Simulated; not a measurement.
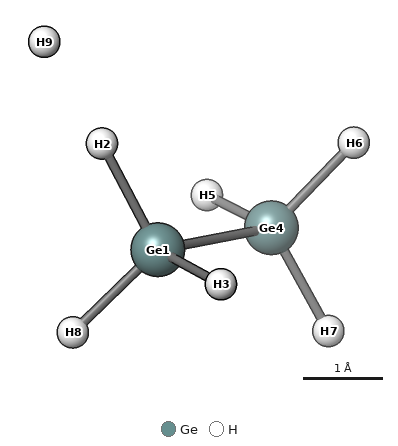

Figure 1. The structure as given in the input (ball-and-stick view, seen at a tilt; atoms are numbered from 1 in the order of the input). Sticks mark near contacts. Bond lengths as drawn: Ge–Ge 2.42 Å and Ge–H 1.54 to 1.57 Å.

**Run report: Ge2H7, molecular dynamics (part 1 of 5)**

System: Ge2H7, multiplicity 2.
Method: UKS PBE0/def2-SVP.

It belongs to a series of runs on one base structure; here: dynamics from the highest image of the converged band. Figures and captions count atoms from 1; the log counts them from 0 in places.

Log
```
Engine: dft, x86_64-unknown-linux-gnu
Functional definition: PBE0
  parameter a = 0.25
  parameter kappa = 0.804
  parameter beta = 0.06672455060314922
  exchange = (1 - a)*pbe_x(kappa = kappa, mu = beta*pi^2/3) + a*exact_x
  correlation = pbe_c(beta = beta)
1070 factors; integrals over basis functions are off by at most 3.6e-4 eV
mean field evaluation 1: about -113118.4483 eV, gradient 1.3e1 eV
mean field evaluation 2: about -113118.7772 eV, gradient 1.1e1 eV
mean field evaluation 4: about -113118.9997 eV, gradient 3.8e-1 eV
mean field evaluation 8: about -113119.0050 eV, gradient 1.6e-2 eV
mean field evaluation 16: about -113119.0050 eV, gradient 3.0e-5 eV
mean field -113119.00497188 eV, -4157.0467579010 hartree, gradient 3.0e-5 eV, S^2 0.753291; 0 other end points of the search recorded, 0 dependent functions left out
the calculation of the forces begins
reference -113119.00500524 eV, -4157.0467591271 hartree; 36, 35 occupied and 63, 64 virtual orbitals, 1070 factors
md step     0: t =     0.00 fs  T =   300.0 K  F+E_penalty+E_count = -113119.00497188 eV  E_kin = 0.271446 eV  conserved = -113118.73352588 eV  (27 SCF iters)
these checks for a lower state are left out or cut short: starts, cluster_reference, orbital_swaps, neighbouring_geometries, increment
1070 factors; integrals over basis functions are off by at most 3.5e-4 eV
mean field -113119.00160899 eV, -4157.0466343173 hartree, gradient 3.0e-5 eV, S^2 0.753202; 0 other end points of the search recorded, 0 dependent functions left out
the calculation of the forces begins
reference -113119.00164236 eV, -4157.0466355437 hartree; 36, 35 occupied and 63, 64 virtual orbitals, 1070 factors
md step     1: t =     0.50 fs  T =   296.3 K  F+E_penalty+E_count = -113119.00160899 eV  E_kin = 0.268102 eV  conserved = -113118.73350679 eV  (28 SCF iters)
[... from here on the SCF iterations and repeated set-up lines of each step are left out, up to the last step ...]
md step     2: t =     1.00 fs  T =   286.0 K  F+E_penalty+E_count = -113118.99219776 eV  E_kin = 0.258764 eV  conserved = -113118.73343393 eV  (28 SCF iters)
md step     3: t =     1.50 fs  T =   270.3 K  F+E_penalty+E_count = -113118.97792081 eV  E_kin = 0.244605 eV  conserved = -113118.73331599 eV  (28 SCF iters)
md step     4: t =     2.00 fs  T =   251.4 K  F+E_penalty+E_count = -113118.96066425 eV  E_kin = 0.227493 eV  conserved = -113118.73317143 eV  (26 SCF iters)
md step     5: t =     2.50 fs  T =   231.8 K  F+E_penalty+E_count = -113118.94271949 eV  E_kin = 0.209693 eV  conserved = -113118.73302663 eV  (26 SCF iters)
md step     6: t =     3.00 fs  T =   213.8 K  F+E_penalty+E_count = -113118.92636736 eV  E_kin = 0.193457 eV  conserved = -113118.73291064 eV  (26 SCF iters)
md step     7: t =     3.50 fs  T =   199.6 K  F+E_penalty+E_count = -113118.91343150 eV  E_kin = 0.180585 eV  conserved = -113118.73284666 eV  (25 SCF iters)
md step     8: t =     4.00 fs  T =   190.2 K  F+E_penalty+E_count = -113118.90491769 eV  E_kin = 0.172071 eV  conserved = -113118.73284626 eV  (25 SCF iters)
md step     9: t =     4.50 fs  T =   185.6 K  F+E_penalty+E_count = -113118.90083643 eV  E_kin = 0.167931 eV  conserved = -113118.73290555 eV  (25 SCF iters)
md step    10: t =     5.00 fs  T =   184.8 K  F+E_penalty+E_count = -113118.90026024 eV  E_kin = 0.167253 eV  conserved = -113118.73300682 eV  (25 SCF iters)
md step    11: t =     5.50 fs  T =   186.2 K  F+E_penalty+E_count = -113118.90159387 eV  E_kin = 0.168469 eV  conserved = -113118.73312450 eV  (26 SCF iters)
md step    12: t =     6.00 fs  T =   187.6 K  F+E_penalty+E_count = -113118.90297206 eV  E_kin = 0.169740 eV  conserved = -113118.73323161 eV  (25 SCF iters)
md step    13: t =     6.50 fs  T =   187.2 K  F+E_penalty+E_count = -113118.90267724 eV  E_kin = 0.169371 eV  conserved = -113118.73330667 eV  (26 SCF iters)
md step    14: t =     7.00 fs  T =   183.6 K  F+E_penalty+E_count = -113118.89947726 eV  E_kin = 0.166139 eV  conserved = -113118.73333804 eV  (28 SCF iters)
md step    15: t =     7.50 fs  T =   176.3 K  F+E_penalty+E_count = -113118.89282209 eV  E_kin = 0.159499 eV  conserved = -113118.73332311 eV  (28 SCF iters)
md step    16: t =     8.00 fs  T =   165.4 K  F+E_penalty+E_count = -113118.88289133 eV  E_kin = 0.149624 eV  conserved = -113118.73326760 eV  (26 SCF iters)
md step    17: t =     8.50 fs  T =   151.8 K  F+E_penalty+E_count = -113118.87051160 eV  E_kin = 0.137328 eV  conserved = -113118.73318317 eV  (26 SCF iters)
md step    18: t =     9.00 fs  T =   136.9 K  F+E_penalty+E_count = -113118.85698395 eV  E_kin = 0.123901 eV  conserved = -113118.73308327 eV  (26 SCF iters)
md step    19: t =     9.50 fs  T =   122.6 K  F+E_penalty+E_count = -113118.84386830 eV  E_kin = 0.110886 eV  conserved = -113118.73298194 eV  (26 SCF iters)
md step    20: t =    10.00 fs  T =   110.4 K  F+E_penalty+E_count = -113118.83275762 eV  E_kin = 0.099865 eV  conserved = -113118.73289227 eV  (28 SCF iters)
md step    21: t =    10.50 fs  T =   101.9 K  F+E_penalty+E_count = -113118.82506933 eV  E_kin = 0.092244 eV  conserved = -113118.73282489 eV  (26 SCF iters)
md step    22: t =    11.00 fs  T =    98.5 K  F+E_penalty+E_count = -113118.82187253 eV  E_kin = 0.089085 eV  conserved = -113118.73278747 eV  (26 SCF iters)
md step    23: t =    11.50 fs  T =   100.5 K  F+E_penalty+E_count = -113118.82376191 eV  E_kin = 0.090977 eV  conserved = -113118.73278481 eV  (25 SCF iters)
md step    24: t =    12.00 fs  T =   108.3 K  F+E_penalty+E_count = -113118.83078356 eV  E_kin = 0.097966 eV  conserved = -113118.73281721 eV  (25 SCF iters)
md step    25: t =    12.50 fs  T =   121.1 K  F+E_penalty+E_count = -113118.84242174 eV  E_kin = 0.109539 eV  conserved = -113118.73288237 eV  (26 SCF iters)
md step    26: t =    13.00 fs  T =   137.8 K  F+E_penalty+E_count = -113118.85764124 eV  E_kin = 0.124668 eV  conserved = -113118.73297366 eV  (26 SCF iters)
md step    27: t =    13.50 fs  T =   156.8 K  F+E_penalty+E_count = -113118.87499118 eV  E_kin = 0.141909 eV  conserved = -113118.73308205 eV  (26 SCF iters)
md step    28: t =    14.00 fs  T =   176.3 K  F+E_penalty+E_count = -113118.89275855 eV  E_kin = 0.159564 eV  conserved = -113118.73319495 eV  (26 SCF iters)
md step    29: t =    14.50 fs  T =   194.4 K  F+E_penalty+E_count = -113118.90916798 eV  E_kin = 0.175870 eV  conserved = -113118.73329783 eV  (26 SCF iters)
md step    30: t =    15.00 fs  T =   209.1 K  F+E_penalty+E_count = -113118.92260948 eV  E_kin = 0.189233 eV  conserved = -113118.73337654 eV  (26 SCF iters)
md step    31: t =    15.50 fs  T =   219.3 K  F+E_penalty+E_count = -113118.93186822 eV  E_kin = 0.198450 eV  conserved = -113118.73341825 eV  (28 SCF iters)
md step    32: t =    16.00 fs  T =   224.3 K  F+E_penalty+E_count = -113118.93632590 eV  E_kin = 0.202912 eV  conserved = -113118.73341389 eV  (28 SCF iters)
md step    33: t =    16.50 fs  T =   224.1 K  F+E_penalty+E_count = -113118.93609297 eV  E_kin = 0.202731 eV  conserved = -113118.73336196 eV  (28 SCF iters)
md step    34: t =    17.00 fs  T =   219.7 K  F+E_penalty+E_count = -113118.93202669 eV  E_kin = 0.198757 eV  conserved = -113118.73326941 eV  (26 SCF iters)
md step    35: t =    17.50 fs  T =   212.7 K  F+E_penalty+E_count = -113118.92560923 eV  E_kin = 0.192456 eV  conserved = -113118.73315322 eV  (26 SCF iters)
md step    36: t =    18.00 fs  T =   205.2 K  F+E_penalty+E_count = -113118.91867946 eV  E_kin = 0.185642 eV  conserved = -113118.73303741 eV  (26 SCF iters)
md step    37: t =    18.50 fs  T =   199.1 K  F+E_penalty+E_count = -113118.91305933 eV  E_kin = 0.180112 eV  conserved = -113118.73294778 eV  (26 SCF iters)
md step    38: t =    19.00 fs  T =   195.9 K  F+E_penalty+E_count = -113118.91015469 eV  E_kin = 0.177249 eV  conserved = -113118.73290543 eV  (25 SCF iters)
md step    39: t =    19.50 fs  T =   196.4 K  F+E_penalty+E_count = -113118.91063224 eV  E_kin = 0.177712 eV  conserved = -113118.73292004 eV  (26 SCF iters)
md step    40: t =    20.00 fs  T =   200.3 K  F+E_penalty+E_count = -113118.91426679 eV  E_kin = 0.181279 eV  conserved = -113118.73298758 eV  (25 SCF iters)
md step    41: t =    20.50 fs  T =   206.6 K  F+E_penalty+E_count = -113118.92000238 eV  E_kin = 0.186911 eV  conserved = -113118.73309167 eV  (26 SCF iters)
md step    42: t =    21.00 fs  T =   213.3 K  F+E_penalty+E_count = -113118.92620778 eV  E_kin = 0.193000 eV  conserved = -113118.73320773 eV  (27 SCF iters)
md step    43: t =    21.50 fs  T =   218.5 K  F+E_penalty+E_count = -113118.93105283 eV  E_kin = 0.197742 eV  conserved = -113118.73331060 eV  (26 SCF iters)
md step    44: t =    22.00 fs  T =   220.5 K  F+E_penalty+E_count = -113118.93290029 eV  E_kin = 0.199520 eV  conserved = -113118.73337990 eV  (28 SCF iters)
md step    45: t =    22.50 fs  T =   218.0 K  F+E_penalty+E_count = -113118.93062420 eV  E_kin = 0.197220 eV  conserved = -113118.73340467 eV  (28 SCF iters)
md step    46: t =    23.00 fs  T =   210.4 K  F+E_penalty+E_count = -113118.92379422 eV  E_kin = 0.190412 eV  conserved = -113118.73338264 eV  (28 SCF iters)
md step    47: t =    23.50 fs  T =   198.3 K  F+E_penalty+E_count = -113118.91271702 eV  E_kin = 0.179397 eV  conserved = -113118.73331972 eV  (26 SCF iters)
md step    48: t =    24.00 fs  T =   182.5 K  F+E_penalty+E_count = -113118.89835101 eV  E_kin = 0.165124 eV  conserved = -113118.73322711 eV  (26 SCF iters)
md step    49: t =    24.50 fs  T =   164.7 K  F+E_penalty+E_count = -113118.88213421 eV  E_kin = 0.149015 eV  conserved = -113118.73311879 eV  (26 SCF iters)
md step    50: t =    25.00 fs  T =   146.7 K  F+E_penalty+E_count = -113118.86576585 eV  E_kin = 0.132757 eV  conserved = -113118.73300885 eV  (26 SCF iters)
md step    51: t =    25.50 fs  T =   130.5 K  F+E_penalty+E_count = -113118.85097960 eV  E_kin = 0.118069 eV  conserved = -113118.73291046 eV  (26 SCF iters)
md step    52: t =    26.00 fs  T =   117.7 K  F+E_penalty+E_count = -113118.83933331 eV  E_kin = 0.106499 eV  conserved = -113118.73283416 eV  (26 SCF iters)
md step    53: t =    26.50 fs  T =   109.7 K  F+E_penalty+E_count = -113118.83203631 eV  E_kin = 0.099248 eV  conserved = -113118.73278804 eV  (25 SCF iters)
md step    54: t =    27.00 fs  T =   107.3 K  F+E_penalty+E_count = -113118.82982263 eV  E_kin = 0.097046 eV  conserved = -113118.73277625 eV  (25 SCF iters)
md step    55: t =    27.50 fs  T =   110.6 K  F+E_penalty+E_count = -113118.83288051 eV  E_kin = 0.100081 eV  conserved = -113118.73279961 eV  (25 SCF iters)
md step    56: t =    28.00 fs  T =   119.3 K  F+E_penalty+E_count = -113118.84083877 eV  E_kin = 0.107983 eV  conserved = -113118.73285538 eV  (25 SCF iters)
md step    57: t =    28.50 fs  T =   132.5 K  F+E_penalty+E_count = -113118.85281179 eV  E_kin = 0.119874 eV  conserved = -113118.73293745 eV  (25 SCF iters)
md step    58: t =    29.00 fs  T =   148.6 K  F+E_penalty+E_count = -113118.86750061 eV  E_kin = 0.134464 eV  conserved = -113118.73303634 eV  (26 SCF iters)
md step    59: t =    29.50 fs  T =   166.0 K  F+E_penalty+E_count = -113118.88334546 eV  E_kin = 0.150206 eV  conserved = -113118.73313991 eV  (26 SCF iters)
md step    60: t =    30.00 fs  T =   182.9 K  F+E_penalty+E_count = -113118.89872026 eV  E_kin = 0.165485 eV  conserved = -113118.73323478 eV  (26 SCF iters)
md step    61: t =    30.50 fs  T =   197.7 K  F+E_penalty+E_count = -113118.91215126 eV  E_kin = 0.178845 eV  conserved = -113118.73330631 eV  (26 SCF iters)
md step    62: t =    31.00 fs  T =   209.1 K  F+E_penalty+E_count = -113118.92254186 eV  E_kin = 0.189199 eV  conserved = -113118.73334293 eV  (26 SCF iters)
md step    63: t =    31.50 fs  T =   216.6 K  F+E_penalty+E_count = -113118.92936148 eV  E_kin = 0.196026 eV  conserved = -113118.73333553 eV  (27 SCF iters)
md step    64: t =    32.00 fs  T =   220.5 K  F+E_penalty+E_count = -113118.93276971 eV  E_kin = 0.199486 eV  conserved = -113118.73328328 eV  (26 SCF iters)
md step    65: t =    32.50 fs  T =   221.5 K  F+E_penalty+E_count = -113118.93362450 eV  E_kin = 0.200430 eV  conserved = -113118.73319418 eV  (25 SCF iters)
md step    66: t =    33.00 fs  T =   221.3 K  F+E_penalty+E_count = -113118.93335117 eV  E_kin = 0.200266 eV  conserved = -113118.73308547 eV  (26 SCF iters)
md step    67: t =    33.50 fs  T =   221.8 K  F+E_penalty+E_count = -113118.93366972 eV  E_kin = 0.200689 eV  conserved = -113118.73298065 eV  (25 SCF iters)
md step    68: t =    34.00 fs  T =   224.7 K  F+E_penalty+E_count = -113118.93622257 eV  E_kin = 0.203317 eV  conserved = -113118.73290551 eV  (25 SCF iters)
md step    69: t =    34.50 fs  T =   231.3 K  F+E_penalty+E_count = -113118.94217964 eV  E_kin = 0.209299 eV  conserved = -113118.73288046 eV  (25 SCF iters)
md step    70: t =    35.00 fs  T =   242.1 K  F+E_penalty+E_count = -113118.95192664 eV  E_kin = 0.219012 eV  conserved = -113118.73291443 eV  (24 SCF iters)
md step    71: t =    35.50 fs  T =   256.3 K  F+E_penalty+E_count = -113118.96492732 eV  E_kin = 0.231925 eV  conserved = -113118.73300256 eV  (24 SCF iters)
md step    72: t =    36.00 fs  T =   272.6 K  F+E_penalty+E_count = -113118.97980194 eV  E_kin = 0.246675 eV  conserved = -113118.73312683 eV  (24 SCF iters)
md step    73: t =    36.50 fs  T =   288.8 K  F+E_penalty+E_count = -113118.99460332 eV  E_kin = 0.261342 eV  conserved = -113118.73326158 eV  (24 SCF iters)
md step    74: t =    37.00 fs  T =   302.6 K  F+E_penalty+E_count = -113119.00721174 eV  E_kin = 0.273831 eV  conserved = -113118.73338073 eV  (27 SCF iters)
md step    75: t =    37.50 fs  T =   312.0 K  F+E_penalty+E_count = -113119.01574314 eV  E_kin = 0.282280 eV  conserved = -113118.73346331 eV  (26 SCF iters)
md step    76: t =    38.00 fs  T =   315.4 K  F+E_penalty+E_count = -113119.01887881 eV  E_kin = 0.285382 eV  conserved = -113118.73349722 eV  (26 SCF iters)
md step    77: t =    38.50 fs  T =   312.3 K  F+E_penalty+E_count = -113119.01605811 eV  E_kin = 0.282578 eV  conserved = -113118.73348025 eV  (26 SCF iters)
md step    78: t =    39.00 fs  T =   302.9 K  F+E_penalty+E_count = -113119.00752003 eV  E_kin = 0.274101 eV  conserved = -113118.73341883 eV  (26 SCF iters)
md step    79: t =    39.50 fs  T =   288.3 K  F+E_penalty+E_count = -113118.99421272 eV  E_kin = 0.260889 eV  conserved = -113118.73332400 eV  (26 SCF iters)
md step    80: t =    40.00 fs  T =   270.1 K  F+E_penalty+E_count = -113118.97761579 eV  E_kin = 0.244404 eV  conserved = -113118.73321136 eV  (24 SCF iters)
md step    81: t =    40.50 fs  T =   250.2 K  F+E_penalty+E_count = -113118.95950799 eV  E_kin = 0.226413 eV  conserved = -113118.73309476 eV  (24 SCF iters)
md step    82: t =    41.00 fs  T =   230.7 K  F+E_penalty+E_count = -113118.94173278 eV  E_kin = 0.208744 eV  conserved = -113118.73298879 eV  (24 SCF iters)
md step    83: t =    41.50 fs  T =   213.4 K  F+E_penalty+E_count = -113118.92597439 eV  E_kin = 0.193070 eV  conserved = -113118.73290453 eV  (24 SCF iters)
md step    84: t =    42.00 fs  T =   199.7 K  F+E_penalty+E_count = -113118.91357560 eV  E_kin = 0.180725 eV  conserved = -113118.73285019 eV  (25 SCF iters)
md step    85: t =    42.50 fs  T =   190.7 K  F+E_penalty+E_count = -113118.90540349 eV  E_kin = 0.172573 eV  conserved = -113118.73283084 eV  (27 SCF iters)
md step    86: t =    43.00 fs  T =   186.7 K  F+E_penalty+E_count = -113118.90177014 eV  E_kin = 0.168923 eV  conserved = -113118.73284703 eV  (24 SCF iters)
md step    87: t =    43.50 fs  T =   187.4 K  F+E_penalty+E_count = -113118.90241642 eV  E_kin = 0.169520 eV  conserved = -113118.73289649 eV  (24 SCF iters)
md step    88: t =    44.00 fs  T =   191.8 K  F+E_penalty+E_count = -113118.90655358 eV  E_kin = 0.173581 eV  conserved = -113118.73297308 eV  (24 SCF iters)
md step    89: t =    44.50 fs  T =   198.8 K  F+E_penalty+E_count = -113118.91296514 eV  E_kin = 0.179898 eV  conserved = -113118.73306733 eV  (24 SCF iters)
md step    90: t =    45.00 fs  T =   206.7 K  F+E_penalty+E_count = -113118.92016235 eV  E_kin = 0.186995 eV  conserved = -113118.73316692 eV  (24 SCF iters)
md step    91: t =    45.50 fs  T =   213.7 K  F+E_penalty+E_count = -113118.92658427 eV  E_kin = 0.193327 eV  conserved = -113118.73325720 eV  (25 SCF iters)
md step    92: t =    46.00 fs  T =   218.3 K  F+E_penalty+E_count = -113118.93082901 eV  E_kin = 0.197505 eV  conserved = -113118.73332362 eV  (25 SCF iters)
md step    93: t =    46.50 fs  T =   219.4 K  F+E_penalty+E_count = -113118.93189206 eV  E_kin = 0.198537 eV  conserved = -113118.73335482 eV  (27 SCF iters)
md step    94: t =    47.00 fs  T =   216.7 K  F+E_penalty+E_count = -113118.92936811 eV  E_kin = 0.196031 eV  conserved = -113118.73333680 eV  (27 SCF iters)
md step    95: t =    47.50 fs  T =   210.4 K  F+E_penalty+E_count = -113118.92360598 eV  E_kin = 0.190336 eV  conserved = -113118.73326954 eV  (24 SCF iters)
md step    96: t =    48.00 fs  T =   201.8 K  F+E_penalty+E_count = -113118.91572574 eV  E_kin = 0.182565 eV  conserved = -113118.73316055 eV  (24 SCF iters)
md step    97: t =    48.50 fs  T =   192.8 K  F+E_penalty+E_count = -113118.90749420 eV  E_kin = 0.174467 eV  conserved = -113118.73302746 eV  (24 SCF iters)
md step    98: t =    49.00 fs  T =   185.8 K  F+E_penalty+E_count = -113118.90103835 eV  E_kin = 0.168141 eV  conserved = -113118.73289685 eV  (24 SCF iters)
md step    99: t =    49.50 fs  T =   183.1 K  F+E_penalty+E_count = -113118.89843005 eV  E_kin = 0.165632 eV  conserved = -113118.73279790 eV  (24 SCF iters)
md step   100: t =    50.00 fs  T =   186.2 K  F+E_penalty+E_count = -113118.90122923 eV  E_kin = 0.168474 eV  conserved = -113118.73275563 eV  (23 SCF iters)
md step   101: t =    50.50 fs  T =   196.0 K  F+E_penalty+E_count = -113118.91009829 eV  E_kin = 0.177315 eV  conserved = -113118.73278329 eV  (23 SCF iters)
md step   102: t =    51.00 fs  T =   211.9 K  F+E_penalty+E_count = -113118.92460036 eV  E_kin = 0.191722 eV  conserved = -113118.73287789 eV  (23 SCF iters)
md step   103: t =    51.50 fs  T =   232.3 K  F+E_penalty+E_count = -113118.94324626 eV  E_kin = 0.210225 eV  conserved = -113118.73302080 eV  (23 SCF iters)
md step   104: t =    52.00 fs  T =   254.9 K  F+E_penalty+E_count = -113118.96378071 eV  E_kin = 0.230597 eV  conserved = -113118.73318368 eV  (23 SCF iters)
md step   105: t =    52.50 fs  T =   276.6 K  F+E_penalty+E_count = -113118.98362504 eV  E_kin = 0.250289 eV  conserved = -113118.73333555 eV  (26 SCF iters)
md step   106: t =    53.00 fs  T =   295.0 K  F+E_penalty+E_count = -113119.00035930 eV  E_kin = 0.266909 eV  conserved = -113118.73345061 eV  (26 SCF iters)
md step   107: t =    53.50 fs  T =   307.9 K  F+E_penalty+E_count = -113119.01212801 eV  E_kin = 0.278615 eV  conserved = -113118.73351327 eV  (26 SCF iters)
md step   108: t =    54.00 fs  T =   314.3 K  F+E_penalty+E_count = -113119.01789353 eV  E_kin = 0.284375 eV  conserved = -113118.73351896 eV  (26 SCF iters)
md step   109: t =    54.50 fs  T =   313.9 K  F+E_penalty+E_count = -113119.01751495 eV  E_kin = 0.284042 eV  conserved = -113118.73347312 eV  (27 SCF iters)
md step   110: t =    55.00 fs  T =   307.6 K  F+E_penalty+E_count = -113119.01167072 eV  E_kin = 0.278282 eV  conserved = -113118.73338838 eV  (26 SCF iters)
md step   111: t =    55.50 fs  T =   296.6 K  F+E_penalty+E_count = -113119.00166912 eV  E_kin = 0.268388 eV  conserved = -113118.73328067 eV  (27 SCF iters)
md step   112: t =    56.00 fs  T =   283.0 K  F+E_penalty+E_count = -113118.98919898 eV  E_kin = 0.256033 eV  conserved = -113118.73316616 eV  (27 SCF iters)
md step   113: t =    56.50 fs  T =   268.6 K  F+E_penalty+E_count = -113118.97606684 eV  E_kin = 0.243007 eV  conserved = -113118.73306033 eV  (27 SCF iters)
md step   114: t =    57.00 fs  T =   255.3 K  F+E_penalty+E_count = -113118.96395134 eV  E_kin = 0.230976 eV  conserved = -113118.73297556 eV  (23 SCF iters)
md step   115: t =    57.50 fs  T =   244.6 K  F+E_penalty+E_count = -113118.95420109 eV  E_kin = 0.221280 eV  conserved = -113118.73292097 eV  (22 SCF iters)
md step   116: t =    58.00 fs  T =   237.4 K  F+E_penalty+E_count = -113118.94768699 eV  E_kin = 0.214785 eV  conserved = -113118.73290165 eV  (22 SCF iters)
md step   117: t =    58.50 fs  T =   234.1 K  F+E_penalty+E_count = -113118.94471762 eV  E_kin = 0.211798 eV  conserved = -113118.73291919 eV  (22 SCF iters)
md step   118: t =    59.00 fs  T =   234.4 K  F+E_penalty+E_count = -113118.94501696 eV  E_kin = 0.212047 eV  conserved = -113118.73297041 eV  (22 SCF iters)
```

Timing: the PBE0/def2-SVP dynamics run behind this (9 atoms in its input) took 5.5 min of wall time on 4 threads of AMD EPYC 7B13 (Zen 3), with a peak memory of 0.34 GiB. Command: `dft run input.yaml --threads 4 --pin off --max-ram 5120MiB --backend cpu --events-out ev --progress --plain --runs-dir out`. The host was shared, so the time is rough. The program was a development build.
